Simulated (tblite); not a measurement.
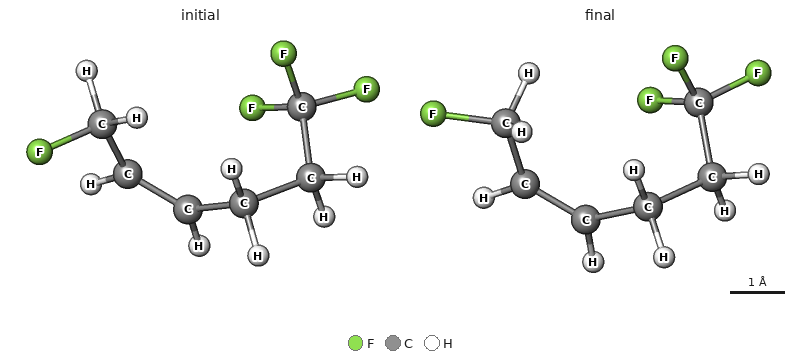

The structure of C6H8F4 before (left) and after (right) a relaxation, at one scale.

Style: ball-and-stick. Shown at a tilt.

Theory: tblite 0.8.0, GFN2-xTB geometry optimisation, gas phase. 

Q: What changed between the two?

A: The energy falls by 10.0 kcal/mol in 96 geometry steps. The atom that moves furthest after the best rigid fit is an F atom (0.90 Å). By element the largest moves are F 0.90 Å, H 0.80 Å, C 0.22 Å. Some distances before and after: C–F 1.404 → 1.344 Å, C–C 1.454 → 1.496 Å, C–H 1.114 → 1.080 Å, C–H 1.122 → 1.098 Å. Bond angles that change, for instance: C–C–C 106.5° → 111.8°, C–C–H 116.0° → 111.0°, C–C–F 107.4° → 111.6°. Groups turn about C–C by about 40°. The run took 1.1 s on 1 thread of Arm Neoverse N1 (shared host).
